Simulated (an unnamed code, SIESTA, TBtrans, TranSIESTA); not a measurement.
# Green-function transport: Pb(111) with the stacking steps - - - -

A study of how the conductance of Pb(111) with the stacking steps - - - - changes with the level of theory. The current runs along the third cell vector; the first and last atoms are layers of the leads.

Calculated with SIESTA 5.4.2, TranSIESTA 5.4.2, TBtrans 5.4.2 and the unnamed code; PBE, numerical atomic orbitals (DZP), PseudoDojo norm-conserving files converted to PSML; other levels are named step by step, in the first sound run; inputs show where later runs differ.

## Step 1: Set-up

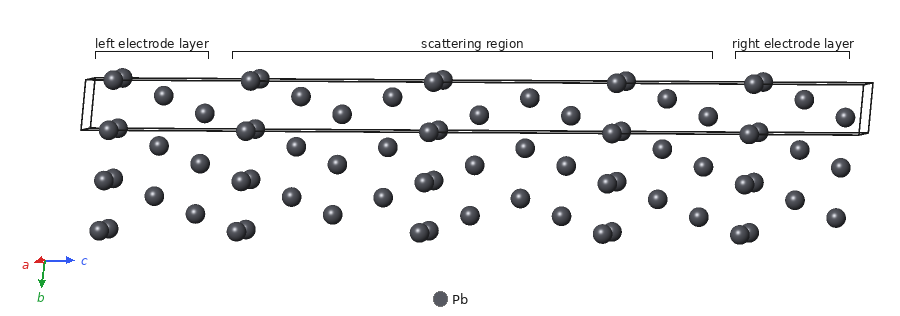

The starting structure, seen from the side, with the c axis across the page (lead dark grey). 1×3×1 cells are drawn. Some periodic images of atoms are drawn too.

The cell holds 17 atoms: 17 Pb. Cell: a = 3.557 Å, b = 3.557 Å, c = 49.369 Å, α = 90.0°, β = 90.0°, γ = 60.0°. Regions: left electrode layer, 3 atoms (3 Pb); scattering region, 11 atoms (11 Pb); right electrode layer, 3 atoms (3 Pb). The structure's axis is c.

As a file:

```xyz
17
Lattice="3.5567 0.0000 0.0000 1.7784 3.0802 0.0000 0.0000 0.0000 49.3692" Properties=species:S:1:pos:R:3 pbc="T T T"
Pb    0.0000    0.0000    1.4520
Pb    1.7784    1.0267    4.3561
Pb    3.5567    2.0535    7.2602
Pb    0.0000    0.0000   10.1643
Pb    1.7784    1.0267   13.0683
Pb    3.5567    2.0535   15.9724
Pb    1.7784    1.0267   18.8765
Pb    0.0000    0.0000   21.7805
Pb    3.5567    2.0535   24.6846
Pb    1.7784    1.0267   27.5887
Pb    3.5567    2.0535   30.4928
Pb    0.0000    0.0000   33.3968
Pb    1.7784    1.0267   36.3009
Pb    3.5567    2.0535   39.2050
Pb    0.0000    0.0000   42.1090
Pb    1.7784    1.0267   45.0131
Pb    3.5567    2.0535   47.9172
```

## Step 2: The electrode

First the electrode alone: a periodic run of one principal layer, saved for the self-energies. Its Fermi level is the reference for all that follows.

The input, ELEC.fdf:

```
SystemLabel ELEC
NumberOfAtoms 3
NumberOfSpecies 1
%block ChemicalSpeciesLabel
  1 82 Pb
%endblock ChemicalSpeciesLabel
LatticeConstant 1.0 Ang
%block LatticeVectors
  3.556747 0.000000 0.000000
  1.778374 3.080233 0.000000
  0.000000 0.000000 8.712216
%endblock LatticeVectors
AtomicCoordinatesFormat Ang
%block AtomicCoordinatesAndAtomicSpecies
  0.000000 0.000000 1.452036 1
  1.778374 1.026744 4.356108 1
  3.556747 2.053489 7.260180 1
%endblock AtomicCoordinatesAndAtomicSpecies
XC.Functional GGA
XC.Authors PBE
PAO.BasisSize DZP
PAO.EnergyShift 0.01 Ry
PAO.SplitNorm 0.15
Mesh.Cutoff 250 Ry
ElectronicTemperature 300 K
Spin non-polarized
MaxSCFIterations 200
SCF.MustConverge true
SCF.DM.Tolerance 0.0001
SCF.H.Tolerance 0.001 eV
SCF.Mixer.Method Pulay
SCF.Mixer.Weight 0.05
SCF.Mixer.History 10
WriteMullikenPop 1
%block kgrid.MonkhorstPack
  8 0 0 0.0
  0 8 0 0.0
  0 0 12 0.0
%endblock kgrid.MonkhorstPack
Diag.ParallelOverK true
TS.HS.Save true
TS.DE.Save true
```

Launch:

```
> OMP_NUM_THREADS=1 mpirun -n 4 siesta ELEC.fdf > dzp.lead.out
```

What it wrote:

```text
[set-up: chosen lines alone; mixer, timer, moment and ruler lines and repeats of a warning are left out throughout]
                           *  WELCOME TO SIESTA  *
reinit: Reading from file ELEC.fdf
reinit: System Label: ELEC
Semicore shell(s) with 10 electrons included in the valence for Pb
%block PAO.Basis                 # Define Basis set
# WARNING: This information might be incomplete!
Pb                    4                    # Species label, number of l-shells
 n=6   0   2                         # n, l, Nzeta
   5.458      3.944
   1.000      1.000
 n=6   1   2                         # n, l, Nzeta
   7.641      5.652
   1.000      1.000
 n=5   2   1                         # n, l, Nzeta
   3.677
   1.000
 n=6   2   1                         # n, l, Nzeta
   7.641
   1.000
%endblock PAO.Basis
siesta: System type = bulk
initatomlists: Number of atoms, orbitals, and projectors:      3    54    54
redata: Spin configuration                          = none
redata: Mesh Cutoff                                 =   250.0000 Ry
redata: Max. number of SCF Iter                     =      200
Total number of electrons:    42.000000
siesta: k-grid: Number of k-points = 424
Attempting to read DM from file... Failed...
InitMesh: MESH = 30 x 30 x 90 = 81000
InitMesh: Mesh cutoff (required, used) =   250.000   262.167 Ry
[...]
iscf     Eharris(eV)        E_KS(eV)     FreeEng(eV)     dDmax    Ef(eV) dHmax(eV)
   scf:    1    -5745.546641    -5742.723402    -5742.726873  0.570394 -2.937749  2.752576
   scf:    2    -5742.855246    -5742.789695    -5742.793188  0.013260 -2.954344  2.556273
   scf:    3    -5743.478143    -5743.188283    -5743.192685  0.144476 -3.173469  0.051900
   scf:    4    -5743.185290    -5743.187067    -5743.191554  0.008978 -3.191943  0.142008
   scf:    5    -5743.189409    -5743.188369    -5743.192788  0.006444 -3.184946  0.016920
   scf:    6    -5743.188417    -5743.188395    -5743.192805  0.000768 -3.184091  0.002171
   scf:    7    -5743.188398    -5743.188397    -5743.192805  0.000075 -3.184047  0.000715
SCF Convergence by DM+H criterion
max |DM_out - DM_in|         :     0.0000753683
max |H_out - H_in|      (eV) :     0.0007151718
SCF cycle converged after 7 iterations
[...]
siesta: E_KS(eV) =            -5743.1884
[...]
Max    0.000001    constrained
[...]
siesta: Final energy (eV):
siesta:  Band Struct. =    -711.691123
siesta:       Kinetic =    2800.461458
siesta:       Hartree =    1054.896108
siesta:         Edftu =       0.000000
siesta:       Eso     =       0.000000
siesta:    Ext. field =       0.000000
siesta:         Exch. =   -1524.682756
siesta:         Corr. =    -104.254644
siesta:     Bulk bias =       0.000000
siesta:   Exch.-corr. =   -1628.937399
siesta:  Ion-electron =   -4697.634929
siesta:       Ion-ion =   -3271.973634
siesta:       Ekinion =       0.000000
siesta: D3 dispersion =       0.000000
siesta:         Total =   -5743.188397
siesta:         Fermi =      -3.184047
[...]
WARNING: BASIS_ENTHALPY and BASIS_HARRIS_ENTHALPY files are deprecated. They will be removed in future releases.
[...]
Mulliken Atomic Populations:
Atom #   charge [q] valence [e]  Species
     1    -0.000000   14.000000  Pb
     2     0.000000   14.000000  Pb
     3     0.000000   14.000000  Pb
--------------------
 Total     0.000000
[...]
Job completed
Job completed
```

The job ended after 4.6 s (4 MPI ranks of Arm Neoverse V2, shared host; peak memory 0.71 GiB).

Numbers from this step:

```
free energy                                    : -5743.1928 eV
Fermi energy                                   : -3.184 eV
orbitals                                       : 54
largest coupling past the next principal layer : 0 eV
```

SIESTA lists orbital radii in bohr. The longest on the lead's atoms, 7.64 bohr, is 4.04 Å, so two such orbitals overlap up to 8.09 Å; the nearest atoms of layers two apart are 11.80 Å apart. The projectors of the pseudopotentials let the Hamiltonian reach a little farther than the overlap.

The open system couples each principal layer to its neighbours alone. The stored Hamiltonian has no element past the next layer.

## Step 3: The junction at zero bias, case PBE, DZP

This step: PBE, numerical atomic orbitals (DZP), PseudoDojo norm-conserving files converted to PSML; open system by non-equilibrium Green functions (TranSIESTA 5.4.2).

The scattering region is made self-consistent with the leads attached; the density comes from a contour in the complex plane, and the charge is free to flow in or out.

The input, DEV.fdf:

```
SystemLabel DEV
NumberOfAtoms 17
NumberOfSpecies 1
%block ChemicalSpeciesLabel
  1 82 Pb
%endblock ChemicalSpeciesLabel
LatticeConstant 1.0 Ang
%block LatticeVectors
  3.556747 0.000000 0.000000
  1.778374 3.080233 0.000000
  0.000000 0.000000 49.369222
%endblock LatticeVectors
AtomicCoordinatesFormat Ang
%block AtomicCoordinatesAndAtomicSpecies
  0.000000 0.000000 1.452036 1
  1.778374 1.026744 4.356108 1
  3.556747 2.053489 7.260180 1
  0.000000 0.000000 10.164251 1
  1.778374 1.026744 13.068323 1
  3.556747 2.053489 15.972395 1
  1.778374 1.026744 18.876467 1
  0.000000 0.000000 21.780539 1
  3.556747 2.053489 24.684611 1
  1.778374 1.026744 27.588683 1
  3.556747 2.053489 30.492754 1
  0.000000 0.000000 33.396826 1
  1.778374 1.026744 36.300898 1
  3.556747 2.053489 39.204970 1
  0.000000 0.000000 42.109042 1
  1.778374 1.026744 45.013114 1
  3.556747 2.053489 47.917186 1
%endblock AtomicCoordinatesAndAtomicSpecies
XC.Functional GGA
XC.Authors PBE
PAO.BasisSize DZP
PAO.EnergyShift 0.01 Ry
PAO.SplitNorm 0.15
Mesh.Cutoff 250 Ry
ElectronicTemperature 300 K
Spin non-polarized
MaxSCFIterations 200
SCF.MustConverge true
SCF.DM.Tolerance 0.002
SCF.H.Tolerance 0.03 eV
TS.SCF.DM.Tolerance 0.0001
TS.SCF.H.Tolerance 2.205e-04 Ry
SCF.Mixer.Method Pulay
SCF.Mixer.Weight 0.05
SCF.Mixer.History 10
WriteMullikenPop 1
%block kgrid.MonkhorstPack
  8 0 0 0.0
  0 8 0 0.0
  0 0 2 0.0
%endblock kgrid.MonkhorstPack
%block TS.Elecs
  Left
  Right
%endblock TS.Elecs
%block TS.Elec.Left
  HS ELEC.TSHS
  DM-init bulk
  chemical-potential Left
  semi-inf-direction -A3
  electrode-position 1
  bulk true
  Eta 0.0001 eV
  Out-of-core true
  tbt.Out-of-core false
%endblock TS.Elec.Left
%block TS.Elec.Right
  HS ELEC.TSHS
  DM-init bulk
  chemical-potential Right
  semi-inf-direction +A3
  electrode-position end -1
  bulk true
  Eta 0.0001 eV
  Out-of-core true
  tbt.Out-of-core false
%endblock TS.Elec.Right
%block TS.ChemPots
  Left
  Right
%endblock TS.ChemPots
%block TS.ChemPot.Left
  mu V/2
  contour.eq
    begin
      C-Left
      T-Left
    end
%endblock TS.ChemPot.Left
%block TS.Contour.C-Left
  part circle
  from -40.0 eV + V/2 to -10 kT + V/2
  points 25
  method g-legendre
%endblock TS.Contour.C-Left
%block TS.Contour.T-Left
  part tail
  from prev to inf
  points 10
  method g-fermi
%endblock TS.Contour.T-Left
%block TS.ChemPot.Right
  mu -V/2
  contour.eq
    begin
      C-Right
      T-Right
    end
%endblock TS.ChemPot.Right
%block TS.Contour.C-Right
  part circle
  from -40.0 eV - V/2 to -10 kT - V/2
  points 25
  method g-legendre
%endblock TS.Contour.C-Right
%block TS.Contour.T-Right
  part tail
  from prev to inf
  points 10
  method g-fermi
%endblock TS.Contour.T-Right
TS.Elecs.Neglect.Principal true
TS.Contours.Eq.Pole 2.5 eV
%block TS.Contours.nEq
  neq
%endblock TS.Contours.nEq
%block TS.Contour.nEq.neq
  part line
  from -|V|/2 - 5 kT to |V|/2 + 5 kT
  delta 0.02 eV
  method mid-rule
%endblock TS.Contour.nEq.neq
Diag.ParallelOverK true
SaveElectrostaticPotential true
DM.UseSaveDM true
SolutionMethod transiesta
TS.Voltage 0 eV
TS.SCF.dQ.Converge false
TS.Contours.nEq.Eta 0.005 eV
```

Launch:

```
> OMP_NUM_THREADS=1 mpirun -n 4 siesta DEV.fdf > dzp.scf0.out
```

What it wrote:

```text
[set-up: chosen lines alone; mixer, timer, moment and ruler lines and repeats of a warning are left out throughout]
                           *  WELCOME TO SIESTA  *
reinit: Reading from file DEV.fdf
reinit: System Label: DEV
Semicore shell(s) with 10 electrons included in the valence for Pb
# WARNING: This information might be incomplete!
siesta: System type = bulk
initatomlists: Number of atoms, orbitals, and projectors:     17   306   306
redata: Spin configuration                          = none
redata: Mesh Cutoff                                 =   250.0000 Ry
redata: Max. number of SCF Iter                     =      200
Total number of electrons:   238.000000
siesta: k-grid: Number of k-points = 77
Electrode: Left has very few k-points in the semi-infinite direction, at least 20 is recommended.
ts: Voltage                                         =    0.0000 Volts
ts: Electronic temperature                          =  300.000000 K
ts: Solution method                                 =    BTD
ts:           >> Electrodes <<
ts: >> Left
ts:   Semi-infinite direction for electrode         = negative wrt. E3
ts:   Chemical shift                                =    0.000000 eV
ts:   Electronic temperature                        =  300.000000 K
ts:   Bulk H, S in electrode region                 =    T
ts: >> Right
ts:   Semi-infinite direction for electrode         = positive wrt. E3
ts:   Chemical shift                                =    0.000000 eV
ts:   Electronic temperature                        =  300.000000 K
ts:   Bulk H, S in electrode region                 =    T
ts:            >> Residual contour <<
ts:    Number of poles                              =   16
ts:          >> Equilibrium contour <<
 Left principal cell is perfect!
 Right principal cell is perfect!
Attempting to read DM, EDM from TSDE file... Failed...
Attempting to read DM from file... Failed...
transiesta: Initialization run using siesta
InitMesh: MESH = 30 x 30 x 480 = 432000
InitMesh: Mesh cutoff (required, used) =   250.000   261.259 Ry
[...]
iscf     Eharris(eV)        E_KS(eV)     FreeEng(eV)     dDmax    Ef(eV) dHmax(eV)
   scf:    1   -32557.927104   -32542.026078   -32542.043306  0.569444 -2.949437  3.434060
   scf:    2   -32535.272016   -32540.105246   -32540.120687  0.024677 -2.916599 29.743099
   scf:    3   -32543.061311   -32541.875029   -32541.891761  0.005672 -2.955961 16.343985
   scf:    4   -32545.407291   -32544.158780   -32544.175387  0.088675 -3.326321  2.237141
   scf:    5   -32544.999035   -32544.617418   -32544.633126  0.044698 -3.533648  1.726711
   scf:    6   -32544.716815   -32544.692402   -32544.707356  0.019325 -3.617944  1.324591
   scf:    7   -32544.701068   -32544.698940   -32544.713732  0.005111 -3.636221  0.369328
   scf:    8   -32544.699672   -32544.699728   -32544.714526  0.000512 -3.634552  0.289069
   scf:    9   -32544.699550   -32544.699975   -32544.714786  0.000672 -3.637287  0.158036
   scf:   10   -32544.694930   -32544.698719   -32544.713475  0.000713 -3.640293  0.614428
   scf:   11   -32544.700678   -32544.700093   -32544.714899  0.000619 -3.639614  0.178173
   scf:   12   -32544.700195   -32544.700197   -32544.715021  0.000162 -3.640139  0.013058
SCF Convergence by DM+H criterion
max |DM_out - DM_in|         :     0.0001617114
max |H_out - H_in|      (eV) :     0.0130578865
SCF cycle converged after 12 iterations
[...]
*  WELCOME TO TRANSIESTA  *
[...]
transiesta: Initializing bulk DM in electrodes.
[...]
transiesta: Charge distribution, target =    238.00000
Total charge                  [Q]  :    237.99776
Device                        [D]  :    153.44966
Left                          [E1] :    41.44715
Left                 / device [C1] :     0.54973
Right                         [E2] :    41.44715
Right                / device [C2] :     0.55122
Other                         [O]  :      0.55285
Excess charge                [dQ]  : -2.24151E-03
ts-q:         D        E1        C1        E2        C2         dQ
ts-q:   153.453    41.447     0.562    41.447     0.548  0.980E-02
[...]
iscf     Eharris(eV)        E_KS(eV)     FreeEng(eV)     dDmax    Ef(eV) dHmax(eV)
ts-scf:    1   -35810.797154   -35810.726807   -35810.726807  0.003591 -3.640139  0.768755
ts-q:   153.342    41.447     0.364    41.447     0.648 -0.198E+00
ts-scf:    2   -35796.039192   -35805.615659   -35805.615659  0.057562 -3.640139 19.475921
ts-q:   153.369    41.447     0.562    41.447     0.537 -0.848E-01
ts-scf:    3   -35810.895018   -35810.285535   -35810.285535  0.062862 -3.640139  3.679457
ts-q:   153.449    41.447     0.569    41.447     0.563  0.278E-01
ts-scf:    4   -35811.737399   -35810.970222   -35810.970222  0.012253 -3.640139  1.514143
ts-q:   153.445    41.447     0.556    41.447     0.548 -0.416E-02
ts-scf:    5   -35810.283364   -35810.642163   -35810.642163  0.006718 -3.640139  0.237547
ts-q:   153.446    41.447     0.553    41.447     0.554 -0.371E-03
ts-scf:    6   -35810.707130   -35810.674793   -35810.674793  0.002155 -3.640139  0.205432
ts-q:   153.446    41.447     0.554    41.447     0.552 -0.256E-03
ts-scf:    7   -35810.676470   -35810.675813   -35810.675813  0.000854 -3.640139  0.030670
ts-q:   153.447    41.447     0.553    41.447     0.552 -0.111E-02
ts-scf:    8   -35810.651909   -35810.664059   -35810.664059  0.000335 -3.640139  0.047519
ts-q:   153.447    41.447     0.554    41.447     0.552 -0.278E-03
ts-scf:    9   -35810.682641   -35810.673169   -35810.673169  0.000240 -3.640139  0.016169
ts-q:   153.447    41.447     0.553    41.447     0.552 -0.268E-03
ts-scf:   10   -35810.671736   -35810.672452   -35810.672452  0.000133 -3.640139  0.025858
ts-q:   153.447    41.447     0.553    41.447     0.552 -0.749E-03
ts-scf:   11   -35810.662850   -35810.667760   -35810.667760  0.000163 -3.640139  0.042732
ts-q:   153.447    41.447     0.554    41.447     0.553  0.467E-03
ts-scf:   12   -35810.691073   -35810.679150   -35810.679150  0.000245 -3.640139  0.015395
ts-q:   153.447    41.447     0.553    41.447     0.552 -0.177E-03
ts-scf:   13   -35810.665696   -35810.672570   -35810.672570  0.000162 -3.640139  0.009704
ts-q:   153.447    41.447     0.553    41.447     0.552 -0.885E-04
ts-scf:   14   -35810.674217   -35810.673374   -35810.673374  0.000027 -3.640139  0.007079
ts-q:   153.447    41.447     0.553    41.447     0.552 -0.827E-04
ts-scf:   15   -35810.673876   -35810.673624   -35810.673624  0.000021 -3.640139  0.004791
ts-q:   153.447    41.447     0.554    41.447     0.552  0.582E-04
ts-scf:   16   -35810.676828   -35810.675194   -35810.675194  0.000024 -3.640139  0.001476
SCF Convergence by DM+H criterion
max |DM_out - DM_in|         :     0.0000239306
max |H_out - H_in|      (eV) :     0.0014758345
     Q(TS) - Q(dev)          :     0.0000582192
SCF cycle converged after 16 iterations
[...]
siesta: E_KS(eV) =           -32544.6879
[...]
Max    0.106243    constrained
[...]
Max    0.082046    constrained
[...]
transiesta: Charge distribution, target =    238.00000
Total charge                  [Q]  :    238.00006
Device                        [D]  :    153.44706
Left                          [E1] :    41.44715
Left                 / device [C1] :     0.55353
Right                         [E2] :    41.44715
Right                / device [C2] :     0.55232
Other                         [O]  :      0.55285
Excess charge                [dQ]  :  5.82192E-05
[...]
siesta: Final energy (eV):
siesta:  Band Struct. =   -4140.540335
siesta:       Kinetic =   15869.444985
siesta:       Hartree =    5870.178197
siesta:         Edftu =       0.000000
siesta:       Eso     =       0.000000
siesta:    Ext. field =       0.000000
siesta:         Exch. =   -8639.909498
siesta:         Corr. =    -590.780698
siesta:     Bulk bias =       0.000000
siesta:   Exch.-corr. =   -9230.690197
siesta:  Ion-electron =  -26512.538437
siesta:       Ion-ion =  -18541.082399
siesta:       Ekinion =       0.000000
siesta: D3 dispersion =       0.000000
siesta:         Total =  -32544.687851
ts:         E-dN  =       0.000000
ts:     Band Stru =   -2683.964223
ts:       Kinetic =   10272.230349
ts:      Ion-elec =  -24181.311144
ts:         Total =  -35810.675194
siesta:         Fermi =      -3.640139
siesta: Atomic forces (eV/Ang):
siesta:      1    0.000000    0.000000   -0.001290
siesta:      2   -0.000000    0.000001    0.003304
siesta:      3   -0.000002   -0.000002   -0.106243
siesta:      4    0.000000    0.000000    0.047382
siesta:      5   -0.000001    0.000000   -0.082046
siesta:      6   -0.000003   -0.000002   -0.003003
siesta:      7   -0.000001   -0.000000    0.074405
siesta:      8    0.000000    0.000000   -0.002485
siesta:      9    0.000001   -0.000000   -0.072778
siesta:     10    0.000003    0.000002    0.006270
siesta:     11    0.000001    0.000000    0.080363
siesta:     12   -0.000000   -0.000000   -0.054956
siesta:     13   -0.000000   -0.000000    0.012286
siesta:     14    0.000001   -0.000000    0.006663
siesta:     15    0.000003    0.000002    0.091880
siesta:     16   -0.000001    0.000000   -0.001173
siesta:     17    0.000000   -0.000001    0.001184
siesta: ----------------------------------------
siesta:    Tot    0.000000   -0.000000   -0.000238
[...]
WARNING: BASIS_ENTHALPY and BASIS_HARRIS_ENTHALPY files are deprecated. They will be removed in future releases.
[...]
Mulliken Atomic Populations:
Atom #   charge [q] valence [e]  Species
     1    -0.000000   14.000000  Pb
     2    -0.000054   14.000054  Pb
     3    -0.000283   14.000283  Pb
     4    -0.000949   14.000949  Pb
     5     0.002228   13.997772  Pb
     6    -0.002167   14.002167  Pb
     7     0.002388   13.997612  Pb
     8    -0.002361   14.002361  Pb
     9     0.002314   13.997686  Pb
    10    -0.002201   14.002201  Pb
    11     0.002200   13.997800  Pb
    12    -0.001307   14.001307  Pb
    13     0.000112   13.999888  Pb
    14    -0.000242   14.000242  Pb
    15     0.000286   13.999714  Pb
    16    -0.000021   14.000021  Pb
    17     0.000000   14.000000  Pb
--------------------
 Total    -0.000058
[...]
Job completed
Job completed
```

Elapsed: 72 s, on 4 MPI ranks; peak memory 1 GiB.

This step gave:

```
orbitals                         : 306
excess charge of the open region : 5.82e-5 e
```

The open region is not held to a fixed charge; it ends 5.8e-5 electron over neutrality, which is small.

[end of part 1 of 4]

[Logs are printed without paths, hosts, clocks, repeated set-up lines and the standing remarks that a program may print on its own settings, such as how far it seeks lower states.]

[Hosts, paths, dates, database ids (printed as entryN), source tags and the programs' standing remarks are cut or masked in the printed files.]

[The hand estimate by Mott's formula is printed only where it lies within 25 % of the full integral.]
